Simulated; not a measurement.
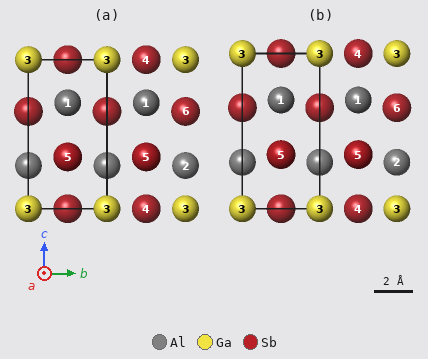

The structure of solid Al2GaSb3 (a generated structure, set up in P-4m2) before (left) and after (right) a relaxation, at one scale.

The picture is a spheres-only view of the cell of the calculation, repeated 1 × 2 × 1 with one cell outlined, seen along the a axis.

Level of theory: DFT PBE, scalar-relativistic, plane waves, PAW. (plane-wave cutoff 420 eV; k-point mesh 10 × 10 × 6; occupations gaussian; smearing width 0.1 eV; no spin polarisation; cell and atoms relaxed; force threshold 0.01 eV/Å; at most 80 steps)

### Describe what moved and what it gained.

The largest moves relative to the cell, 0.081 Å, are those of Al1 and Al2. Al2 goes along +c. Largest moves by element: Al 0.081 Å, Sb 0.012 Å. Ga stays in place. The volume changes by +0.6 %, with a = b 4.190 → 4.119 Å (−1.7 %), c 7.954 → 8.279 Å (+4.1 %). Near-neighbour distances that change, for instance: Al1–Sb4 3.114 → 3.223 Å, Al1–Sb6 2.998 → 2.941 Å, Ga3–Sb4 2.963 → 2.913 Å, Al1–Sb5 2.886 → 2.911 Å. The space group stays P-4m2 (No. 115). The energy falls by 23.6 meV per cell of the calculation in 7 accepted moves (9 points after the start). The largest force component goes from 0.094 to 0.0024 eV/Å. Pressure: 0.20 GPa at the start and 0.01 GPa at the end. The line search rejected the trial step at point 5 of the run, counted from 0. The SCF was repeated once at an unchanged geometry on a basis and grid sized afresh for the cell, which shifted the energy by 0.3 meV per cell of the calculation at most. The run took 7.2 min on 1 thread of Arm Neoverse V2 (shared host), peak memory 0.61 GiB.
